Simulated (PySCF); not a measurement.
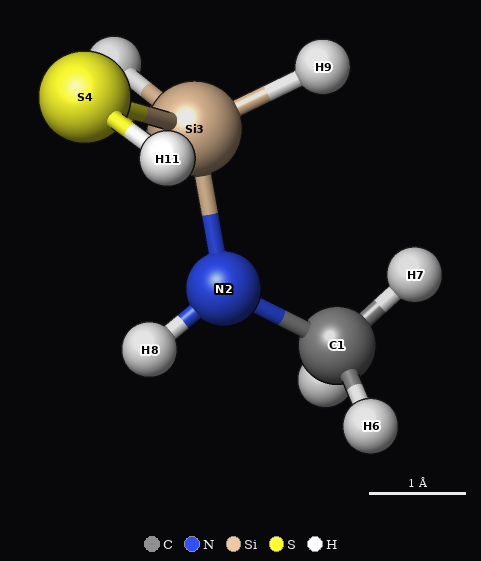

Fig. 1: The structure as given in the input (ball-and-stick view, seen at a tilt; atoms are numbered from 1 in the order of the input). Bond lengths as drawn: C–H 1.10 to 1.11 Å, C–N 1.44 Å, H–N 1.01 Å, H–S 1.35 Å, H–Si 1.49 to 1.50 Å, N–Si 1.72 Å and S–Si 2.15 Å.

# What a change does: excited-state calculation on CH7NSSi

System: CH7NSSi, SMILES CN[SiH2]S.
Method of the first run: TDDFT LDA/def2-SVPD, vertical, gas phase, core orbitals frozen in the response (PySCF 2.14.0).

The geometry comes from this level: PBE0-D3(BJ)/def2-SVP. Text and figures count atoms from 1; the logs count them from 0 in places.

## The input, the first run
```
{"job": {"kind": "uv", "xc": "LDA", "basis": "def2-SVPD", "ip": true}, "charge": 0, "multiplicity": 1}
C     -1.498055     0.706399    -0.169225
N     -0.407061    -0.193477    -0.451945
Si     0.857195    -0.644419     0.624960
S      2.697819    -0.905570    -0.450396
H     -2.460397     0.190029     0.006163
H     -1.653379     1.433644    -0.985250
H     -1.275750     1.287205     0.739382
H     -0.502686    -0.714939    -1.316545
H      0.909701     0.436026     1.655275
H      0.728483    -1.967086     1.313972
H      2.679147     0.329705    -0.998734
```

The first line tells a small driver script what to run in PySCF; the rest is the geometry in Å.

Launched with:
```bash
OMP_NUM_THREADS=1 python <driver script> task.json out
```

Hardware: 1 CPU thread, shared host.

## Output (the first run)
```
coarse grid: 9736 points
cycle   1  E = -780.9860686387  dE =  1.226e-01  |g| = 4.852e-01  |ddm| = 4.153e+00
cycle   2  E = -780.8278044877  dE =  1.583e-01  |g| = 9.432e-01  |ddm| = 1.546e+00
cycle   3  E = -781.0427905960  dE = -2.150e-01  |g| = 1.389e-01  |ddm| = 9.930e-01
cycle   4  E = -781.0475402296  dE = -4.750e-03  |g| = 4.558e-02  |ddm| = 2.318e-01
cycle   5  E = -781.0480660830  dE = -5.259e-04  |g| = 1.027e-02  |ddm| = 7.247e-02
cycle   6  E = -781.0480975949  dE = -3.151e-05  |g| = 3.321e-03  |ddm| = 2.138e-02
cycle   7  E = -781.0481012815  dE = -3.687e-06  |g| = 6.176e-04  |ddm| = 6.587e-03
final grid: 83480 points
cycle   8  E = -781.1442769250  dE = -2.118e-05  |g| = 3.262e-03  |ddm| = 5.939e-02
cycle   9  E = -781.1442724922  dE =  4.433e-06  |g| = 5.211e-03  |ddm| = 9.345e-03
cycle  10  E = -781.1442795389  dE = -7.047e-06  |g| = 7.693e-04  |ddm| = 5.839e-03
cycle  11  E = -781.1442796770  dE = -1.381e-07  |g| = 2.843e-04  |ddm| = 1.150e-03
cycle  12  E = -781.1442796941  dE = -1.702e-08  |g| = 3.378e-05  |ddm| = 2.891e-04
cycle  13  E = -781.1442796944  dE = -3.099e-10  |g| = 1.314e-05  |ddm| = 8.735e-05
converged SCF energy = -781.1442796944

Static polarisability (au): isotropic 75.744, principal 64.362 70.422 92.447

Singlet excitations
state   eV       nm        f      main configurations
  1   5.0550    245.3   0.00814   H->L 0.87, H->L+1 0.12
  2   5.2117    237.9   0.02211   H->L+1 0.86, H->L 0.12
  3   5.6015    221.3   0.01132   H->L+2 0.97
  4   5.8244    212.9   0.02237   H-1->L 0.97
  5   5.9575    208.1   0.02526   H-1->L+1 0.94
  6   6.1123    202.8   0.00355   H->L+3 0.98
  7   6.3028    196.7   0.01511   H-1->L+2 0.93
  8   6.4424    192.5   0.05227   H->L+4 0.81, H->L+6 0.10
  9   6.5073    190.5   0.00419   H->L+5 0.95
 10   6.6897    185.3   0.00628   H->L+6 0.83, H->L+4 0.08

Triplet excitations (Tamm-Dancoff, eV): 4.9438 5.0269 5.3278 5.5540
Vertical ionisation energy (delta-SCF) = 8.6437 eV
```

The input of the second run differs as follows (lines with − go, lines with + come):
```diff
-"xc": "LDA"
+"xc": "wB97X-D"
```

Predict how the results change.

The total energies belong to different methods, so their difference says nothing on which is more stable or more accurate. The HOMO goes from −5.69 to −8.79 eV. The LUMO goes from −0.68 to 1.89 eV. The dipole moment goes from 2.19 to 2.25 D. The lowest excitation goes from 5.05 to 6.24 eV. The strongest computed line goes from 6.44 to 6.86 eV (the strongest in each run, whichever transition that is). The functional changes from LDA to wB97X-D. Exact exchange removes part of the self-interaction error of semilocal functionals, which pushes filled and empty levels apart. The SCF takes 12 iterations against 13.

## Output (the second run)
```
coarse grid: 9736 points
cycle   1  E = -784.3676413630  dE =  1.372e-01  |g| = 3.492e-01  |ddm| = 3.872e+00
cycle   2  E = -784.3833263292  dE = -1.568e-02  |g| = 2.969e-01  |ddm| = 9.111e-01
cycle   3  E = -784.4027921663  dE = -1.947e-02  |g| = 4.260e-02  |ddm| = 3.381e-01
cycle   4  E = -784.4032191195  dE = -4.270e-04  |g| = 1.858e-02  |ddm| = 8.444e-02
cycle   5  E = -784.4033220753  dE = -1.030e-04  |g| = 2.668e-03  |ddm| = 3.420e-02
cycle   6  E = -784.4033253291  dE = -3.254e-06  |g| = 6.132e-04  |ddm| = 8.997e-03
final grid: 83480 points
cycle   7  E = -784.4891280772  dE = -5.641e-05  |g| = 5.691e-03  |ddm| = 8.499e-02
cycle   8  E = -784.4891290393  dE = -9.621e-07  |g| = 5.506e-03  |ddm| = 1.570e-02
cycle   9  E = -784.4891356766  dE = -6.637e-06  |g| = 5.867e-04  |ddm| = 5.539e-03
cycle  10  E = -784.4891357614  dE = -8.483e-08  |g| = 1.773e-04  |ddm| = 1.214e-03
cycle  11  E = -784.4891357733  dE = -1.185e-08  |g| = 4.336e-05  |ddm| = 4.982e-04
cycle  12  E = -784.4891357740  dE = -7.423e-10  |g| = 1.162e-05  |ddm| = 1.066e-04
converged SCF energy = -784.4891357740

Static polarisability (au): isotropic 70.183, principal 60.701 65.788 84.059

Singlet excitations
state   eV       nm        f      main configurations
  1   6.2379    198.8   0.00445   H->L 0.36, H->L+1 0.25, H-1->L 0.17
  2   6.3659    194.8   0.01100   H->L+1 0.36, H-1->L 0.27, H->L+2 0.21
  3   6.5655    188.8   0.03998   H->L 0.35, H->L+1 0.23, H-1->L+1 0.10
  4   6.8644    180.6   0.04407   H-1->L 0.41, H-1->L+1 0.30
  5   7.0739    175.3   0.01751   H->L+2 0.40, H->L+3 0.12, H->L 0.12
  6   7.3278    169.2   0.00418   H->L+4 0.27, H-1->L+2 0.18, H->L+3 0.14
  7   7.5522    164.2   0.04159   H-1->L+1 0.22, H->L+4 0.16, H-1->L+2 0.16
  8   7.7536    159.9   0.03060   H->L+6 0.57, H->L+8 0.21
  9   7.8148    158.7   0.03647   H->L+3 0.36, H->L+5 0.21, H->L+7 0.14
 10   8.0821    153.4   0.01741   H-1->L+3 0.24, H-1->L+2 0.14

Triplet excitations (Tamm-Dancoff, eV): 5.9157 6.1425 6.2539 6.5711
Vertical ionisation energy (delta-SCF) = 9.0319 eV
```

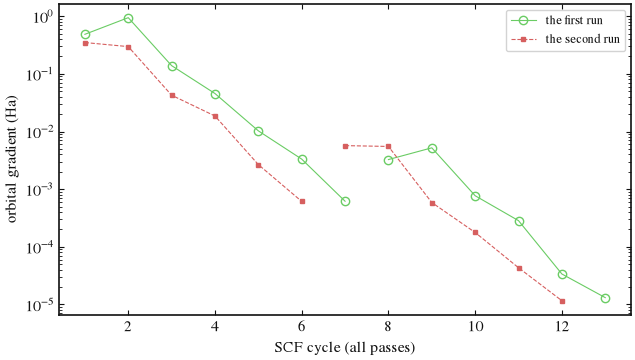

Fig. 2: Convergence of the two runs: orbital gradient against the SCF cycle. A break in a curve parts two SCF passes (coarse and final grid). The first run takes 13 cycles in all, and the second run takes 12.

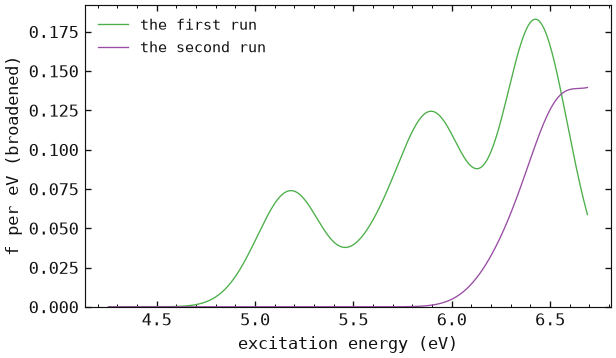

Fig. 3: Absorption of the two runs from their computed states, each broadened by a Gaussian of 0.35 eV full width; the range ends where the shorter list of states ends.

## The two runs side by side

```tsv
quantity	the first run	the second run
outcome	converged	converged
total energy (hartree)	−781.144280	−784.489136
HOMO (eV)	−5.69	−8.79
LUMO (eV)	−0.68	1.89
dipole moment (D)	2.19	2.25
lowest excitation (eV)	5.05	6.24
SCF iterations	13	12
strongest computed line (eV)	6.44	6.86
basis functions	147	147
wall time (shared host)	40 s	54 s
```

Hardware for the timed runs behind this: one thread of Arm Neoverse V1. The machines were shared with other jobs.
